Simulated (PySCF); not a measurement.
**Run report: C4H8BF, geometry relaxation**

System: C4H8BF.
Method: PBE0-D3(BJ)/def2-SVP geometry optimisation, gas phase (PySCF 2.14.0).

It belongs to a series of runs on one base structure; here: H on C replaced by BMe2.

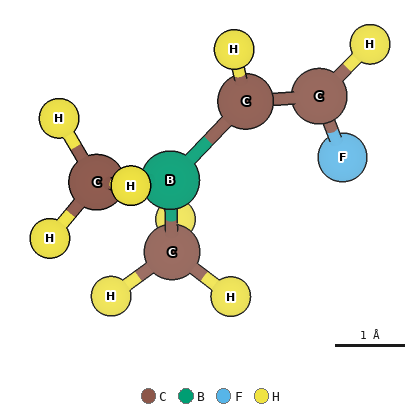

Figure 1. The input geometry (ball-and-stick view, seen at a tilt).

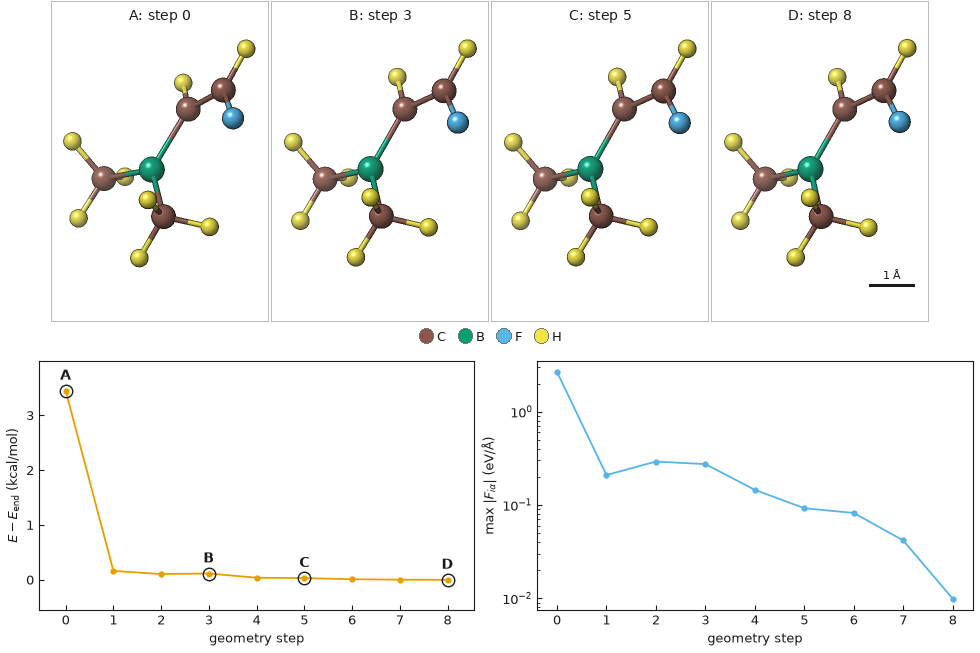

Figure 2. Frames of the relaxation (ball-and-stick view, seen at a tilt) above the curves, on which the letters mark them (steps are counted from 0).

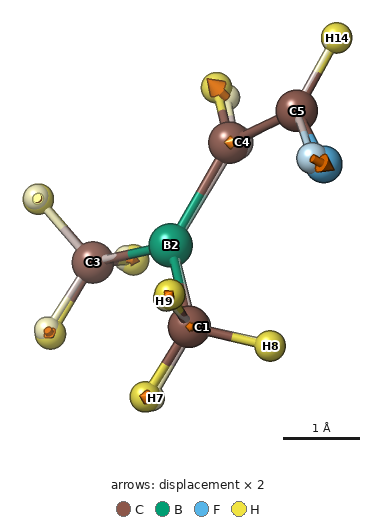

Figure 3. Start (faint) and end (solid) with the displacements as orange arrows, magnified 2 times (ball-and-stick view, seen at a tilt). The two geometries are laid on each other by the best rigid fit. After 8 geometry steps the energy has fallen by 3.45 kcal/mol. The largest force component goes from 2.7 to 0.0099 eV/Å. The atom that moves furthest after the best rigid fit is H13 (0.21 Å). Largest moves by element: H 0.21 Å, F 0.20 Å, C 0.09 Å, B 0.04 Å. Among the contacts that change: C4–H13 1.058 → 1.096 Å, B2–C4 1.599 → 1.563 Å, C1–H8 1.073 → 1.103 Å, C4–C5 1.316 → 1.337 Å. Among the angles that change: C5–C4–H13 118.4° → 113.1°, H8–C1–H9 108.8° → 104.4°, B2–C4–H13 116.0° → 119.8°. (Atoms are counted from 1 in the order of the input.)

The input that produced these results follows, with the program's output.

Input:
```
{"job": {"xc": "PBE0", "basis": "def2-SVP", "d3": "d3bj", "grid": 1, "shake": 0.01, "kind": "geom"}, "charge": 0, "multiplicity": 1}
C     -1.208800    -1.023760     0.072290
B     -0.287790     0.247520    -0.042540
C     -0.856580     1.726580    -0.029130
C      1.297720     0.084870    -0.165460
C      1.967420    -1.036180    -0.003830
F      1.415060    -2.209190     0.307990
H     -2.278250    -0.758270     0.018890
H     -1.000790    -1.735480    -0.703760
H     -1.056410    -1.502580     1.035310
H     -1.915990     1.797540     0.116960
H     -0.377740     2.309200     0.781420
H     -0.574570     2.240680    -0.942210
H      1.838290     0.964260    -0.398460
H      3.031270    -1.120270    -0.055220
```

The first line tells a small driver script what to run in PySCF; the rest is the geometry in Å.

Command:
```bash
OMP_NUM_THREADS=1 python <driver script> task.json out
```

The program's output:
```
step   0  E = -281.39308449  max force = 0.051997
step   1  E = -281.39832013  max force = 0.004078
step   2  E = -281.39841159  max force = 0.005680
step   3  E = -281.39839533  max force = 0.005338
step   4  E = -281.39851838  max force = 0.002828
step   5  E = -281.39852890  max force = 0.001796
step   6  E = -281.39856174  max force = 0.001599
step   7  E = -281.39857512  max force = 0.000810
step   8  E = -281.39857922  max force = 0.000192
optimisation converged
```

Trajectory as extended XYZ (Å, eV, eV/Å), 7 of the 9 frames kept, from step=0 to step=8:
```
14
Properties=species:S:1:pos:R:3:forces:R:3 step=0 energy=-7657.09584
C    -1.2088   -1.0238    0.0723   -0.7270   1.3310   0.1219
B    -0.2878    0.2475   -0.0425    0.6849  -0.0345   0.0391
C    -0.8566    1.7266   -0.0291    0.9311  -0.5537   0.6300
C     1.2977    0.0849   -0.1655   -2.6738  -0.0079   0.1039
C     1.9674   -1.0362   -0.0038   -0.1038  -0.8119   0.3588
F     1.4151   -2.2092    0.3080   -0.0148   0.2076  -0.1046
H    -2.2782   -0.7583    0.0189    0.0466  -0.0274  -0.0173
H    -1.0008   -1.7355   -0.7038    0.3067  -0.8019  -0.5685
H    -1.0564   -1.5026    1.0353    0.2373  -0.4012   0.4467
H    -1.9160    1.7975    0.1170   -1.0145   0.0453  -0.0048
H    -0.3777    2.3092    0.7814    0.0695  -0.0695  -0.0540
H    -0.5746    2.2407   -0.9422    0.1182   0.3154  -0.5947
H     1.8383    0.9643   -0.3985    1.0579   0.9912  -0.2450
H     3.0313   -1.1203   -0.0552    1.0818  -0.1825  -0.1116
14
Properties=species:S:1:pos:R:3:forces:R:3 step=1 energy=-7657.23831
C    -1.2048   -0.9911    0.1944    0.0637  -0.1060  -0.0318
B    -0.2704    0.2566   -0.0120   -0.0054   0.0203  -0.0630
C    -0.8477    1.7107   -0.1913   -0.1630   0.0944   0.0298
C     1.2847    0.1218   -0.0569    0.1431   0.2061  -0.0706
C     2.0038   -0.9973    0.0817    0.0922   0.0449  -0.1353
F     1.4570   -2.1893    0.2691   -0.0067  -0.1047   0.0868
H    -2.2738   -0.7483    0.1533   -0.0892   0.0230  -0.0146
H    -0.9861   -1.7653   -0.5658   -0.0153   0.0528   0.1153
H    -1.0008   -1.4765    1.1668    0.0419   0.0064  -0.0719
H    -1.9432    1.7921   -0.0949    0.1039  -0.0220  -0.0478
H    -0.3893    2.3826    0.5542    0.0343   0.0455   0.0566
H    -0.5512    2.1415   -1.1667    0.0005  -0.0926   0.0205
H     1.8926    1.0245   -0.2355   -0.0583  -0.2097   0.0998
H     3.1014   -1.0707    0.0365   -0.1418   0.0416   0.0262
14
Properties=species:S:1:pos:R:3:forces:R:3 step=3 energy=-7657.24036
C    -1.1968   -0.9876    0.1840   -0.0959   0.0889  -0.0266
B    -0.2709    0.2679   -0.0222    0.0170   0.0053   0.0360
C    -0.8473    1.7261   -0.1836    0.0700  -0.0094   0.0868
C     1.2852    0.1192   -0.0732    0.0052   0.0094  -0.0203
C     1.9867   -1.0091    0.0720   -0.2745   0.0220   0.1746
F     1.4077   -2.1785    0.3161    0.1641  -0.1065  -0.0716
H    -2.2732   -0.7562    0.1597    0.0604  -0.0116   0.0070
H    -0.9802   -1.7594   -0.5714    0.0043  -0.0415  -0.0434
H    -0.9623   -1.4755    1.1451    0.0021   0.0010   0.0382
H    -1.9391    1.8053   -0.1028   -0.0501  -0.0002   0.0069
H    -0.3875    2.4015    0.5632   -0.0267  -0.0350  -0.0575
H    -0.5430    2.1346   -1.1634    0.0217   0.0180  -0.0363
H     1.9154    0.9980   -0.2310    0.0508   0.1153  -0.0734
H     3.0777   -1.0951    0.0401    0.0516  -0.0558  -0.0204
14
Properties=species:S:1:pos:R:3:forces:R:3 step=4 energy=-7657.24371
C    -1.2041   -0.9842    0.1840   -0.0379   0.0395  -0.0283
B    -0.2721    0.2666   -0.0216    0.0074  -0.0014   0.0323
C    -0.8465    1.7251   -0.1840    0.0460  -0.0030   0.0535
C     1.2837    0.1153   -0.0713   -0.0122  -0.0223  -0.0110
C     1.9901   -1.0108    0.0737   -0.1278   0.0222   0.1454
F     1.4339   -2.1917    0.3144    0.0539  -0.0328  -0.0673
H    -2.2785   -0.7479    0.1584    0.0350  -0.0078   0.0062
H    -0.9902   -1.7581   -0.5713    0.0010  -0.0259  -0.0260
H    -0.9730   -1.4725    1.1463    0.0003   0.0033   0.0277
H    -1.9390    1.8055   -0.1038   -0.0260  -0.0013   0.0033
H    -0.3869    2.3999    0.5621   -0.0142  -0.0147  -0.0363
H    -0.5408    2.1333   -1.1640    0.0150   0.0113  -0.0219
H     1.9130    0.9965   -0.2298    0.0277   0.0624  -0.0580
H     3.0827   -1.0857    0.0396    0.0318  -0.0294  -0.0198
14
Properties=species:S:1:pos:R:3:forces:R:3 step=5 energy=-7657.24399
C    -1.1984   -0.9829    0.1876   -0.0118   0.0003  -0.0221
B    -0.2702    0.2703   -0.0177    0.0060   0.0348  -0.0124
C    -0.8424    1.7282   -0.1874   -0.0248  -0.0074   0.0101
C     1.2842    0.1208   -0.0636   -0.0337  -0.0635   0.0134
C     1.9748   -1.0145    0.0864    0.0856   0.0051  -0.0924
F     1.4130   -2.2003    0.2836   -0.0048   0.0308   0.0406
H    -2.2723   -0.7507    0.1589   -0.0104   0.0056   0.0053
H    -0.9801   -1.7601   -0.5649   -0.0056   0.0104   0.0105
H    -0.9687   -1.4657    1.1540   -0.0066   0.0056   0.0003
H    -1.9360    1.8090   -0.1107    0.0018   0.0059  -0.0027
H    -0.3853    2.4067    0.5548    0.0030   0.0052  -0.0013
H    -0.5330    2.1322   -1.1691    0.0022  -0.0064  -0.0012
H     1.9187    0.9999   -0.2297   -0.0038  -0.0235   0.0311
H     3.0678   -1.1015    0.0505    0.0028  -0.0029   0.0210
14
Properties=species:S:1:pos:R:3:forces:R:3 step=7 energy=-7657.24525
C    -1.2092   -0.9785    0.1837    0.0053  -0.0062  -0.0122
B    -0.2711    0.2678   -0.0198    0.0008   0.0039   0.0059
C    -0.8382    1.7279   -0.1869   -0.0037   0.0014   0.0073
C     1.2834    0.1108   -0.0664   -0.0034  -0.0108  -0.0039
C     1.9837   -1.0187    0.0826    0.0206   0.0130   0.0417
F     1.4304   -2.2039    0.3047   -0.0148  -0.0007  -0.0179
H    -2.2813   -0.7373    0.1557   -0.0039   0.0020  -0.0001
H    -0.9973   -1.7567   -0.5692   -0.0023   0.0002   0.0040
H    -0.9839   -1.4635    1.1501   -0.0015   0.0053   0.0001
H    -1.9314    1.8128   -0.1089    0.0044   0.0016  -0.0025
H    -0.3779    2.4050    0.5548    0.0039   0.0047  -0.0020
H    -0.5286    2.1311   -1.1688    0.0008  -0.0042  -0.0018
H     1.9160    0.9917   -0.2288   -0.0015  -0.0090  -0.0113
H     3.0774   -1.0973    0.0500   -0.0047  -0.0014  -0.0071
14
Properties=species:S:1:pos:R:3:forces:R:3 step=8 energy=-7657.24536
C    -1.2118   -0.9756    0.1830   -0.0001  -0.0005  -0.0099
B    -0.2707    0.2686   -0.0197    0.0006  -0.0029   0.0034
C    -0.8341    1.7301   -0.1882    0.0036  -0.0007   0.0078
C     1.2833    0.1074   -0.0647    0.0032  -0.0006  -0.0007
C     1.9820   -1.0227    0.0868   -0.0047  -0.0011   0.0094
F     1.4250   -2.2073    0.3037   -0.0045  -0.0002  -0.0020
H    -2.2835   -0.7323    0.1537   -0.0001   0.0011  -0.0001
H    -1.0007   -1.7555   -0.5681   -0.0008  -0.0006   0.0009
H    -0.9885   -1.4594    1.1504   -0.0021   0.0033   0.0031
H    -1.9271    1.8178   -0.1114    0.0004   0.0021  -0.0004
H    -0.3722    2.4078    0.5520    0.0022   0.0016  -0.0046
H    -0.5229    2.1296   -1.1710    0.0009  -0.0011  -0.0036
H     1.9181    0.9862   -0.2281    0.0013   0.0019  -0.0036
H     3.0754   -1.1036    0.0543    0.0002  -0.0024   0.0003
```

Results in brief:

| quantity | value |
| --- | --- |
| outcome | converged |
| total energy | −281.398579 hartree |
| dipole moment | 1.27 D |
| point group | C1 |
| hardware | 1 CPU thread, shared host |
| wall time | 81 s |
| peak memory | 0.49 GiB |

Hardware: one thread of Arm Neoverse N1. The machine was shared with other jobs.
